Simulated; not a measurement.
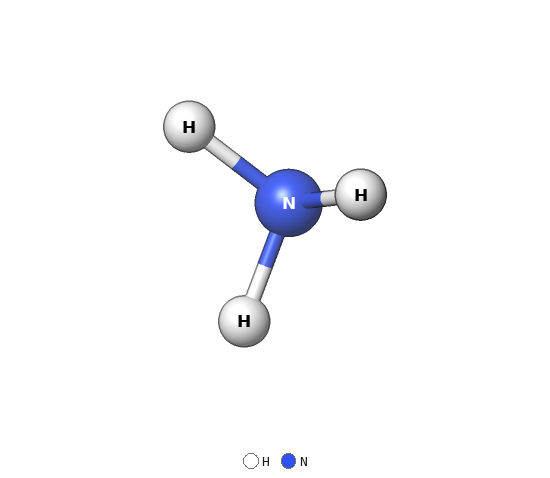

(Drawn from a calculation with the program.)

Rendered structure (ball-and-stick style).

Question: Count the atoms of each element.

Answer: NH₃, 4 atoms: 1 nitrogen and 3 hydrogen.

Question: How many sets of symmetry-equivalent atoms are there?

Answer: 2: 3 H, 1 N.

Question: What is the point group of this geometry?

Answer: C3v.

The PBE0-D4/def2-TZVP relaxation behind this (4 atoms in its input) took 0.6 s on 8 threads of Arm Neoverse V1. The host was shared with other jobs. The program was a development build.
